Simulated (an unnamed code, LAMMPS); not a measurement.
# Glassy 63GeO2-37SiO2 (mol %) (105 atoms): from LDA to hybrid functionals, part 2 of 3

Wanted: a ladder of functionals for glassy 63GeO2-37SiO2 (mol %) (105 atoms) at one geometry.

unnamed code; Kohn-Sham DFT, PBE, PAW (set soft_2), plane waves.

The cell: 22 Ge, 13 Si and 70 O. The quench rate of 25 K/ps is orders of magnitude faster than experiment. The network of bonds at the start is that of the classical potential that made the cell. The Brillouin zone is sampled at Γ only, in a cell whose shortest periodic width is 12 Å.

So far. Step 3 (Plane-wave single point): The r.m.s. force component of 0.81 eV/Å and the pressure of 4.2 GPa set the scale for the differences below.

## 4. Functional HSE06

HSE06 mixes in a quarter of exact exchange at short range, which counters self-interaction, at a higher cost.

This step: Kohn-Sham DFT, HSE06, PAW (set soft_2), plane waves (unnamed code).

The input, input.yaml:

```yaml
crystal:
  lattice:
    - [11.99641, 0.0, 0.0]
    - [0.0, 11.99641, 0.0]
    - [0.0, 0.0, 11.99641]
  atoms:
    [... the 105 atom lines of step 3 ...]
kpoints:
  mp_grid: { grid: [1, 1, 1] }
hamiltonian:
  xc: hse06
scf:
  occupations: { method: fixed }
output:
  forces: true
  stress: true
  populations: true
  dos:
    method: { smearing: { sigma: 0.08 } }
    de: 0.1
    projected: { site_lists: { Ge: [Ge], O: [O], Si: [Si] } }
  eigenvalues: true
```

Launch:

```
$ dft run input.yaml --threads 4 --pin off --max-ram 8192MiB --backend cpu --events-out ev --progress --plain --runs-dir out
```

What it wrote:

```text
Warning: output.stress: scf.convergence.dr2_threshold = 1e-7 eV (the SCF's general default) is looser than the 1.6e-9 eV advised for a printed stress (1e-10 eV for each atom of the cell: 105, of which 16 are counted). What an SCF threshold leaves in a stress goes as its square root, and in the free energy as the threshold itself, and one threshold admits the most on a small cell: [...]
Warning: output.stress: scf.exx.energy_threshold = 1e-6 eV is looser than the 1.6e-7 eV advised for a stress under a hybrid functional (1e-8 eV for each atom of the cell: 105, of which 16 are counted). Every SCF of the exchange loop can meet its threshold on dr2 while the loop round them stops early: [...]
[...]
davidson cushion auto → on  (no smearing: the cushion is to keep the highest requested band from converging to the state above it; pin scf.eigensolver.cushion to override)
Crystal: 105 atoms, lattice volume = 1726.450 Å³
Basis set: ecut = 420 eV, 33641 PW (Γ), exchange–correlation on 162×162×162 points (8 copies of the dense FFT grid, shifted against one another)
Bands: 495, of which v1, the nominal top of the filled ones, is band 390 counted from 1 (389 counted from 0)
Symmetry: 1 space group operations
[...]
k-points: 1
[...]
SCF iter   1: F=—  HF=-142498.740852 eV  |F-HF|=—  |Δ(HF+E_count)|=         —  Δρ=2.96e-3  dr2=2.39e-1  ethr=1.77e-3  ⟨swp⟩=11.0  Hψ=2549  notcnv=0
[...]
SCF iter   5: F=-142498.716852 eV  HF=-142498.716856 eV  |F-HF|=4.29e-6  |Δ(HF+E_count)|=   7.88e-4  Δρ=1.53e-4  dr2=2.61e-4  ethr=1.88e-7  ⟨swp⟩=4.0  Hψ=1395  notcnv=0
SCF 1 stopped early in 5 iterations: F = -142498.716852 eV  dr2 = 2.61e-4
[...]
Exchange kernel: α = 0.2500, screened, ω = 0.2079 Å⁻¹, Wigner–Seitz truncation, v(0) = 979.1791 eV·Å³, q-mesh 1×1×1, nearest image of the exchange supercell L = 12.00 Å, pair-density grid 60×60×60, without the augmentation charges, whose exchange is taken in its separable form (sized by the pseudopotential files, [...]
Frozen-core exchange: fock
SCF iter   1: F=—  HF=-142517.469304 eV  |F-HF|=—  |Δ(HF+E_count)|=         —  Δρ=9.10e-3  dr2=8.33e-1  ethr=3.34e-7  ⟨swp⟩=11.0  Hψ=2959  notcnv=0
[...]
SCF iter   6: F=—  HF=-142517.373610 eV  |F-HF|=—  |Δ(HF+E_count)|=   5.15e-4  Δρ=8.26e-5  dr2=1.63e-4  ethr=1.42e-8  ⟨swp⟩=2.0  Hψ=2497  notcnv=0
SCF iter   7: F=-142517.373569 eV  HF=-142517.373576 eV  |F-HF|=6.36e-6  |Δ(HF+E_count)|=   3.43e-5  Δρ=2.20e-5  dr2=5.88e-5  ethr=1.42e-8  ⟨swp⟩=4.0  Hψ=1232  notcnv=0
SCF 2 stopped early in 7 iterations: F = -142517.373569 eV  dr2 = 5.88e-5
  Residual-converged pass: ⟨swp⟩=3.0  Hψ=1370  notcnv=0  max |occ|·‖R‖ = 6.3e-6 eV (tolerance 6.7e-6 eV)  dr2=5.87e-5  dr2_onsite=5.12e-7  max |Δocc| = 0.0e0
hybrid outer 1: dexx = +3.360e-1 eV, tail = 1.11e-3 eV
[...]
Frozen-core exchange: fock
SCF iter   1: F=—  HF=-142517.374458 eV  |F-HF|=—  |Δ(HF+E_count)|=         —  Δρ=6.58e-5  dr2=6.49e-5  ethr=7.11e-7  ⟨swp⟩=6.0  Hψ=1218  notcnv=0
[...]
SCF iter   5: F=—  HF=-142517.374465 eV  |F-HF|=—  |Δ(HF+E_count)|=   9.91e-8  Δρ=1.79e-6  dr2=3.92e-8  ethr=1.10e-11  ⟨swp⟩=13.0  Hψ=1705  notcnv=0
SCF iter   6: F=-142517.374465 eV  HF=-142517.374465 eV  |F-HF|=7.22e-9  |Δ(HF+E_count)|=   8.03e-9  Δρ=6.93e-7  dr2=7.77e-9  ethr=4.90e-12  ⟨swp⟩=4.0  Hψ=1343  notcnv=0
SCF 3 converged in 6 iterations: F = -142517.374465 eV  dr2 = 7.77e-9
[...]
hybrid outer 2: dexx = +7.671e-6 eV, tail = 1.26e-7 eV, Δε = 3.55e-3 eV (about 5.87e-5 eV left of the loop's levels), ΔF = 4.69e-3 eV/Å (tail 3.51e-4)
[...]
Frozen-core exchange: fock
SCF iter   1: F=—  HF=-142517.374464 eV  |F-HF|=—  |Δ(HF+E_count)|=         —  Δρ=1.15e-6  dr2=1.66e-8  ethr=8.05e-11  ⟨swp⟩=12.0  Hψ=1432  notcnv=0
[...]
SCF iter   2: F=-142517.374464 eV  HF=-142517.374464 eV  |F-HF|=2.27e-9  |Δ(HF+E_count)|=   4.54e-9  Δρ=4.54e-7  dr2=3.24e-9  ethr=7.15e-12 (applied; sched 2.07e-12)  ⟨swp⟩=3.0  Hψ=1201  notcnv=0
SCF 4 converged in 2 iterations: F = -142517.374464 eV  dr2 = 3.24e-9
[...]
the search or the solves at the SCF's close seem to have found levels that the self-consistency loop had missed (the run counts 1). By its estimate they hold under 1e-12 electrons; where the run keeps them, the occupations were computed again with them
hybrid SCF converged: 3 outer / 15 inner (+5 warm-up), last move |dexx| = 4.62e-9 eV, tail = 7.16e-9 eV
Stability not checked: this state was not tested for a lower state beside it, because the functional holds exact exchange (a hybrid, or Hartree-Fock), whose exchange loop this test does not read (fock_operator; see scf.lower_state_search)
Free energy (F): -142517.374464 eV
Frozen-core exchange: fock
[...]
Internal energy: -142517.374464 eV  (E = F + TS)
E sigma→0 (E₀):  -142517.374464 eV
Fermi energy:    1.282265 eV
[...]
Σ components = -142517.374464   (vs F -142517.374464, Δ=0.00e0)
--- Forces (eV/Å), atoms counted from 1 ---
  atom   1  Ge    -0.30345574    -0.51610263     1.24446744
  atom   2  Ge    -1.15161987     0.30173384     0.15574526
  atom   3  Ge    -1.49657342    -0.72051563     0.67741601
  atom   4  Ge    -1.78566530    -1.22545521     0.53293412
[...]
atom 105  O      0.19480127     0.62844339    -0.23014357
  max |Σ_I F_I| component: 4.48e-4 eV/Å
--- Stress (GPa, compression-positive) ---
        0.136246       0.148182       0.278674
        0.148181      -0.173420      -1.063565
        0.278675      -1.063565      -1.850382
  P = ⅓ Tr σ = -0.6292 GPa (-6.292 kbar)
--- Band table (eV) ---
[...]
--- Löwdin populations: 105 sites ---
  site symbol       q [e]
     0     Ge     12.2224
     1     Ge     12.2351
     2     Ge     12.2173
[...]
104      O      6.8614
  spilling = 0.007617 (of n_electrons = 780.000000)
```

It took 12 min on 4 threads of Intel Xeon Platinum 8259CL at 2.50GHz (Skylake/Cascade Lake), shared host; peak memory 6.5 GiB; 45 min of CPU time.

The program notes that the exchange threshold is loose for the stress and the SCF threshold is loose for the stress.

Forces differ from the reference by 165 meV/Å r.m.s., 20 % of their size; the pressure by -4.9 GPa and the gap by +1.7 eV. It took 12 min and 20 cycles; the reference's time can't be set against it, since the two runs asked for unlike analyses.

Read from the output:

| Property | Result |
| --- | --- |
| free energy | -142517.3745 eV |
| free energy per atom | -1357.3083 eV/atom |
| SCF cycles | 20 |
| pressure | -0.6292 GPa |
| r.m.s. force component | 0.7517 eV/Å |
| longest force | 2.792 eV/Å |
| Fermi energy | 1.282 eV |
| gap (highest filled to lowest empty level) | 3.416 eV |
| spilling of the projection | 0.007617 |

Length of the force by element and coordination:

```
element  coordination  atoms  mean length of the force (eV/Å)  spread  least  most
     Ge           all     22                             1.47   0.608  0.351  2.37
     Ge             4     21                             1.48   0.620  0.351  2.37
     Ge             5      1                             1.22       0   1.22  1.22
      O           all     70                            0.988   0.325  0.391  2.09
     Si           all     13                             1.77   0.688  0.484  2.79
     Si             3      1                             1.64       0   1.64  1.64
     Si             4     12                             1.78   0.715  0.484  2.79
```

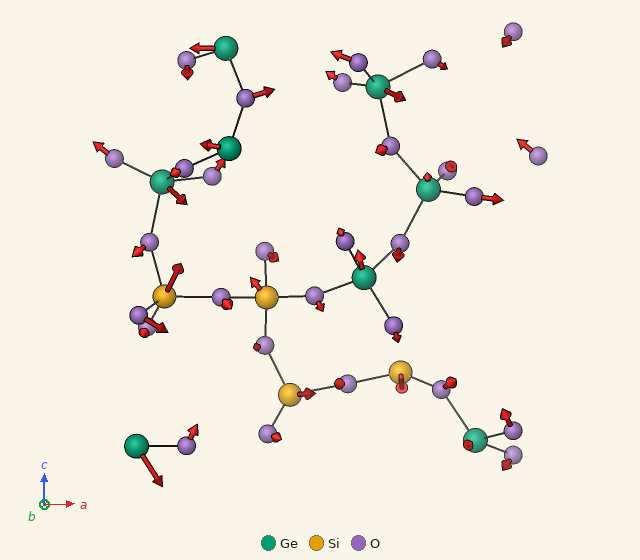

Forces as arrows; the longest in the cell is 2.79 eV/Å. Drawn is a slice 4 Å thick, seen along the normal of the ac plane. Bonds to atoms that aren't drawn are left out.

Löwdin charges by element and coordination (they lack the spilled electrons, 0.057 e an atom on average):

```
element  coordination  atoms  mean charge (e)  spread   least    most
     Ge           all     22             1.77  0.0214    1.70    1.80
     Ge             4     21             1.77  0.0171    1.73    1.80
     Ge             5      1             1.70       0    1.70    1.70
      O           all     70           -0.816  0.0165  -0.861  -0.772
     Si           all     13             1.86  0.0327    1.84    1.97
     Si             3      1             1.97       0    1.97    1.97
     Si             4     12             1.85  0.0111    1.84    1.87
```

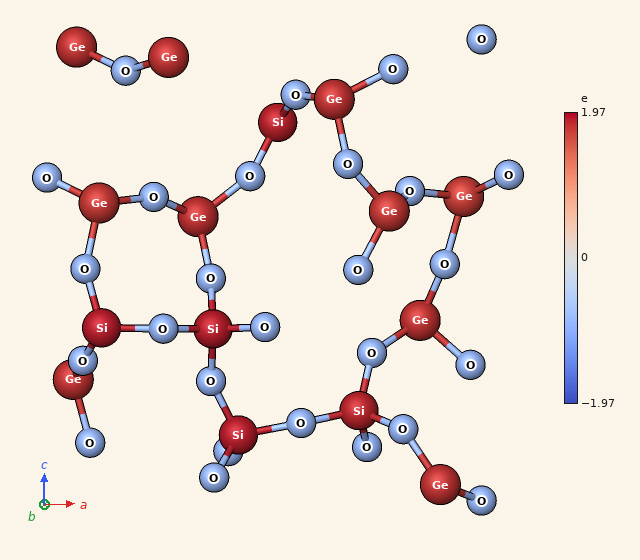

Atoms coloured by Löwdin charge. Drawn is a slice 5 Å thick, seen along the normal of the ac plane. Bonds to atoms that aren't drawn are left out.

States in the cell by windows of 1 eV, zero at the Fermi level; the larger projections on atomic orbitals stand beside the total:

```
from (eV)  to (eV)  total   O p  Ge p
      -14      -12    0.0   0.0   0.0
      -12      -11    4.1   2.6   0.1
      -11      -10   13.7   8.6   0.3
      -10       -9   14.1   9.1   0.5
       -9       -8   18.9  12.8   1.2
       -8       -7   18.9  13.5   1.7
       -7       -6   40.7  30.9   5.1
       -6       -5   33.7  26.2   5.4
       -5       -4   24.2  20.7   1.0
       -4       -3   68.3  61.1   2.4
       -3       -2   85.7  80.9   1.5
       -2       -1   80.5  78.0   0.8
       -1        0   15.8  15.4   0.2
        0        1    1.4   1.3   0.0
        1        3    0.0   0.0   0.0
        3        4    2.0   0.2   0.1
        4        5    3.1   0.3   0.3
```

The curve was stored every 0.10 eV, coarse against its broadening of 0.08 eV, so these counts are rough.

With fixed occupations the program's Fermi level is the highest filled level; weight inside the gap is the broadening of levels at its edges.

Between -26 and -14 eV lie 149 more states.

The stored curve holds about 569 of the 780 electrons; the rest, give or take the few that broadening carries across the Fermi level, lie in deeper levels below its range.

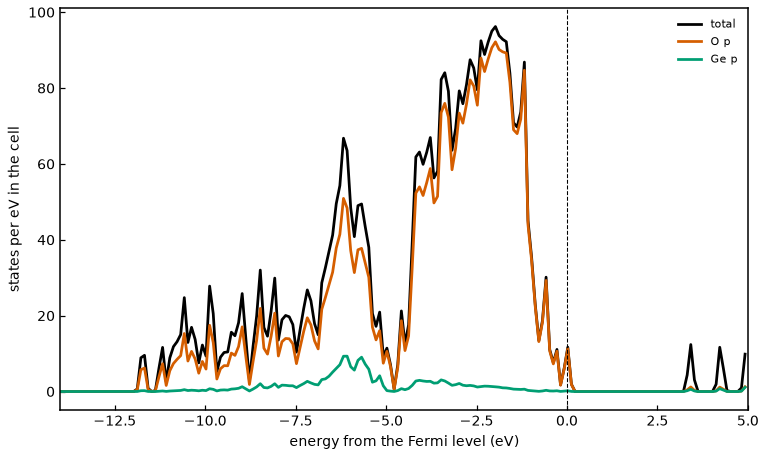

Total and projected density of states, with the broadening of the input.

The levels nearest the highest filled one (over half full), pooled over k-points and spins:

```
level less the highest filled one (eV)  occupation
                                -0.809           2
                                -0.635           2
                                  -0.6           2
                                -0.535           2
                                -0.308           2
                                     0           2
                                  3.42           0
                                  4.25           0
                                  4.97           0
                                  5.30           0
                                  5.54           0
                                  5.85           0
```

## 5. Functional r2SCAN (500 eV)

The meta-GGA r2SCAN uses the kinetic energy density as well as the density and its gradient. Besides, the cutoff goes from 420 to 500 eV.

This step: Kohn-Sham DFT, r2SCAN, PAW (set soft_2), plane waves (unnamed code).

Edit input.yaml of step 4 so:

```diff
@@ -10,3 +10,3 @@
 hamiltonian:
-  xc: hse06
+  xc: r2scan
 scf:
```

What it wrote:

```text
[...]
Crystal: 105 atoms, lattice volume = 1726.450 Å³
Basis set: ecut = 500 eV, 43819 PW (Γ), exchange–correlation on 360×360×360 points (64 copies of the dense FFT grid, shifted against one another)
Bands: 495, of which v1, the nominal top of the filled ones, is band 390 counted from 1 (389 counted from 0)
Symmetry: 1 space group operations
[...]
k-points: 1
[...]
SCF iter   1: F=—  HF=-142804.961181 eV  |F-HF|=—  |Δ(HF+E_count)|=         —  Δρ=8.49e-3  dr2=1.02e0  dr2_τ=7.26e0  ethr=1.77e-3  ⟨swp⟩=5.0  Hψ=1830  notcnv=0  defer=103
[...]
SCF iter   9: F=—  HF=-142806.775882 eV  |F-HF|=—  |Δ(HF+E_count)|=   1.52e-6  Δρ=3.72e-6  dr2=2.33e-7  dr2_τ=2.29e-8  ethr=1.29e-10  ⟨swp⟩=2.0  Hψ=785  notcnv=0  defer=100
SCF iter  10: F=-142806.775883 eV  HF=-142806.775882 eV  |F-HF|=3.40e-8  |Δ(HF+E_count)|=   1.12e-7  Δρ=9.63e-7  dr2=1.91e-8  dr2_τ=1.82e-9  ethr=1.28e-11  ⟨swp⟩=18.0  Hψ=2792  notcnv=0
SCF 1 converged in 10 iterations: F = -142806.775883 eV  dr2 = 1.91e-8
[...]
SCF converged after 10 iterations
Free energy (F): -142806.775883 eV
[...]
Internal energy: -142806.775883 eV  (E = F + TS)
E sigma→0 (E₀):  -142806.775883 eV
Fermi energy:    2.118655 eV
[...]
Σ components = -142806.775883   (vs F -142806.775883, Δ=0.00e0)
--- Forces (eV/Å), atoms counted from 1 ---
  atom   1  Ge    -0.29300478    -0.51934147     1.22288119
  atom   2  Ge    -1.13822967     0.26246023     0.15053619
  atom   3  Ge    -1.48785684    -0.69999307     0.71066099
  atom   4  Ge    -1.72963672    -1.20220071     0.52343260
[...]
atom 105  O      0.17465856     0.65650931    -0.25596949
  max |Σ_I F_I| component: 1.92e-4 eV/Å
--- Stress (GPa, compression-positive) ---
        0.186341       0.153917       0.274534
        0.153919      -0.117650      -1.059008
        0.274535      -1.059011      -1.778437
  P = ⅓ Tr σ = -0.5699 GPa (-5.699 kbar)
--- Band table (eV) ---
[...]
--- Löwdin populations: 105 sites ---
  site symbol       q [e]
     0     Ge     12.2366
     1     Ge     12.2497
     2     Ge     12.2316
[...]
104      O      6.8611
  spilling = 0.007519 (of n_electrons = 780.000000)
```

Run time: 89 s. Hardware: 4 threads; peak memory 5.1 GiB.

Forces differ from the reference by 139 meV/Å r.m.s., 17 % of their size; the pressure by -4.8 GPa and the gap by +0.60 eV. It took 89 s and 10 cycles; the reference's time can't be set against it, since the two runs asked for unlike analyses.

## 6. Functional LDA

LDA has no gradient correction and tends to overbind.

This step: Kohn-Sham DFT, LDA, PAW (set soft_2), plane waves (unnamed code).

Edit input.yaml of step 5 so:

```diff
@@ -10,3 +10,3 @@
 hamiltonian:
-  xc: r2scan
+  xc: lda
 scf:
```

What it wrote:

```text
[...]
Crystal: 105 atoms, lattice volume = 1726.450 Å³
Basis set: ecut = 420 eV, 33641 PW (Γ)
Bands: 495, of which v1, the nominal top of the filled ones, is band 390 counted from 1 (389 counted from 0)
Symmetry: 1 space group operations
[...]
k-points: 1
[...]
SCF iter   1: F=—  HF=-139551.025757 eV  |F-HF|=—  |Δ(HF+E_count)|=         —  Δρ=1.31e-2  dr2=2.77e0  ethr=1.77e-3  ⟨swp⟩=5.0  Hψ=1830  notcnv=0  defer=103
[...]
SCF iter  10: F=—  HF=-139550.208950 eV  |F-HF|=—  |Δ(HF+E_count)|=   5.65e-7  Δρ=2.98e-6  dr2=1.50e-7  ethr=1.28e-11  ⟨swp⟩=17.0  Hψ=2738  notcnv=0
SCF iter  11: F=-139550.208950 eV  HF=-139550.208950 eV  |F-HF|=1.34e-8  |Δ(HF+E_count)|=   5.10e-8  Δρ=1.24e-6  dr2=2.67e-8  ethr=1.28e-11  ⟨swp⟩=4.0  Hψ=1471  notcnv=0
SCF 1 converged in 11 iterations: F = -139550.208950 eV  dr2 = 2.67e-8
[...]
SCF converged after 11 iterations
Free energy (F): -139550.208950 eV
[...]
Internal energy: -139550.208950 eV  (E = F + TS)
E sigma→0 (E₀):  -139550.208950 eV
Fermi energy:    2.144850 eV
[...]
Σ components = -139550.208950   (vs F -139550.208950, Δ=0.00e0)
--- Forces (eV/Å), atoms counted from 1 ---
  atom   1  Ge    -0.28658267    -0.51775020     1.19889894
  atom   2  Ge    -1.12566896     0.24663526     0.13610252
  atom   3  Ge    -1.47202977    -0.68706184     0.71349452
  atom   4  Ge    -1.69936874    -1.17114657     0.51281212
[...]
atom 105  O      0.12428427     0.56098113    -0.24008494
  max |Σ_I F_I| component: 3.56e-4 eV/Å
--- Stress (GPa, compression-positive) ---
       -1.571975       0.153652       0.288206
        0.153652      -1.880223      -1.015036
        0.288206      -1.015036      -3.513188
  P = ⅓ Tr σ = -2.3218 GPa (-23.218 kbar)
--- Band table (eV) ---
[...]
--- Löwdin populations: 105 sites ---
  site symbol       q [e]
     0     Ge     12.3656
     1     Ge     12.3785
     2     Ge     12.3610
[...]
104      O      6.8000
  spilling = 0.007603 (of n_electrons = 780.000000)
```

It took 39 s on 4 threads; peak memory 2.4 GiB; 2.4 min of CPU time.

Forces differ from the reference by 195 meV/Å r.m.s., 24 % of their size; the pressure by -6.6 GPa and the gap by -0.090 eV.

## 7. Functional PBEsol

PBEsol restores the gradient expansion of exchange for slowly varying densities and usually gives shorter bonds in solids than PBE.

This step: Kohn-Sham DFT, PBEsol, PAW (set soft_2), plane waves (unnamed code).

Edit input.yaml of step 6 so:

```diff
@@ -10,3 +10,3 @@
 hamiltonian:
-  xc: lda
+  xc: pbesol
 scf:
```

What it wrote:

```text
[...]
Crystal: 105 atoms, lattice volume = 1726.450 Å³
Basis set: ecut = 420 eV, 33641 PW (Γ), exchange–correlation on 162×162×162 points (8 copies of the dense FFT grid, shifted against one another)
Bands: 495, of which v1, the nominal top of the filled ones, is band 390 counted from 1 (389 counted from 0)
Symmetry: 1 space group operations
[...]
k-points: 1
[...]
SCF iter   1: F=—  HF=-140940.048498 eV  |F-HF|=—  |Δ(HF+E_count)|=         —  Δρ=1.13e-2  dr2=1.75e0  ethr=1.77e-3  ⟨swp⟩=5.0  Hψ=1830  notcnv=0  defer=103
[...]
SCF iter   9: F=—  HF=-140939.564335 eV  |F-HF|=—  |Δ(HF+E_count)|=   1.13e-6  Δρ=3.98e-6  dr2=2.58e-7  ethr=4.64e-10  ⟨swp⟩=2.0  Hψ=781  notcnv=0  defer=100
SCF iter  10: F=-140939.564335 eV  HF=-140939.564335 eV  |F-HF|=5.97e-9  |Δ(HF+E_count)|=   3.45e-7  Δρ=2.16e-6  dr2=7.38e-8  ethr=1.28e-11  ⟨swp⟩=18.0  Hψ=2739  notcnv=0
SCF 1 converged in 10 iterations: F = -140939.564335 eV  dr2 = 7.38e-8
[...]
SCF converged after 10 iterations
Free energy (F): -140939.564335 eV
[...]
Internal energy: -140939.564335 eV  (E = F + TS)
E sigma→0 (E₀):  -140939.564335 eV
Fermi energy:    2.417795 eV
[...]
Σ components = -140939.564335   (vs F -140939.564335, Δ=0.00e0)
--- Forces (eV/Å), atoms counted from 1 ---
  atom   1  Ge    -0.26104521    -0.52334969     1.19513707
  atom   2  Ge    -1.13060395     0.25993888     0.12541792
  atom   3  Ge    -1.46318003    -0.69920413     0.71525460
  atom   4  Ge    -1.72786506    -1.16678070     0.43677498
[...]
atom 105  O      0.14763778     0.72513536    -0.28752020
  max |Σ_I F_I| component: 4.12e-5 eV/Å
--- Stress (GPa, compression-positive) ---
        2.074625       0.155485       0.286182
        0.155485       1.730189      -1.018342
        0.286183      -1.018342       0.214323
  P = ⅓ Tr σ = 1.3397 GPa (13.397 kbar)
--- Band table (eV) ---
[...]
--- Löwdin populations: 105 sites ---
  site symbol       q [e]
     0     Ge     12.3391
     1     Ge     12.3524
     2     Ge     12.3346
[...]
104      O      6.8111
  spilling = 0.007588 (of n_electrons = 780.000000)
```

Wall time 36 s (4 threads); peak memory 2.5 GiB; 2.2 min of CPU time.

Forces differ from the reference by 94 meV/Å r.m.s., 12 % of their size; the pressure by -2.9 GPa and the gap by -0.023 eV.

## 8. A changed input

A doubtful change is made on purpose, to see how the program answers.

This step: Kohn-Sham DFT, PBE, PAW (set soft_2), localised support functions (normal) (unnamed code).

input.yaml, the sections that differ from step 7:

```yaml
hamiltonian:
  xc: pbe
scf:
  occupations: { method: fixed }
  eigensolver: { kind: { support_functions: { accuracy: normal } } }
  max_iter: 50
output:
  forces: true
# crystal, kpoints: as in step 7
```

What it wrote:

```text
Error: YAML parse error: error: line 118 column 47: unknown variant `normal`, expected one of low, medium, high
   --> <input>:118:47
    |
116 | scf:
117 |   occupations: { method: fixed }
118 |   eigensolver: { kind: { support_functions: { accuracy: normal } } }
    |                                               ^ unknown variant `normal`, expected one of low, medium, high
119 |   max_iter: 50
120 | output:
    |
```

Elapsed: 0.04 s, on 4 threads; peak memory 0.032 GiB.

The run ended with an error.

The program's message: “Error: YAML parse error: error: line 118 column 47: unknown variant `normal`, expected one of low, medium, high”

The fault in the input: an unknown accuracy word (support_functions.accuracy = "normal"). The fix is to type low, medium or high.

[end of part 2 of 3]

[Logs are printed without paths, hosts, clocks, repeated set-up lines and the standing remarks that a program may print on its own settings, such as how far it seeks lower states.]

[Hosts, paths, dates, database ids (printed as entryN), source tags and the programs' standing remarks are cut or masked in the printed files.]
